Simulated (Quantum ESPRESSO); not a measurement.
# The network of 73SiO₂–27K₂O (mol %) glass

A 73SiO₂–27K₂O (mol %) glass at 2.30 g/cm³. The cell comes from a melt at 4000 K, run with the pair potential of Pedone and co-workers (2006) and cooled to 300 K at 50 K/ps; the structure is a snapshot at 300 K.

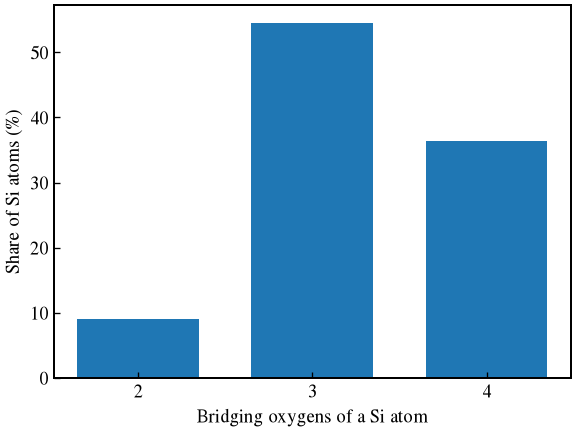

All 22 Si atoms have four oxygen neighbours. Bonds to K aren't counted here. An oxygen bridges where it is bound to two or more Si atoms: 36 of the 52 oxygens do, 16 hang on one such atom. On average a Si atom has 3.27 bridging oxygens. The composition alone fixes this mean: with 52 oxygens for 22 fourfold Si atoms and no oxygen left over, it has to be 8 − 2 × 52/22 = 3.27. The spread about it is the melt's doing. Neighbouring units (each a Si atom with its oxygens) share one corner each, never an edge.

Values given without a source come from calculations.

Cost of the run (Quantum ESPRESSO's pw.x, SCF, PBE, K8Si11O26, 90 atoms, k-mesh 1×1×1): 5.1 min of wall time on 4 MPI ranks of Arm Neoverse V1, shared host.

[This study's Quantum ESPRESSO runs used version 7.5.]
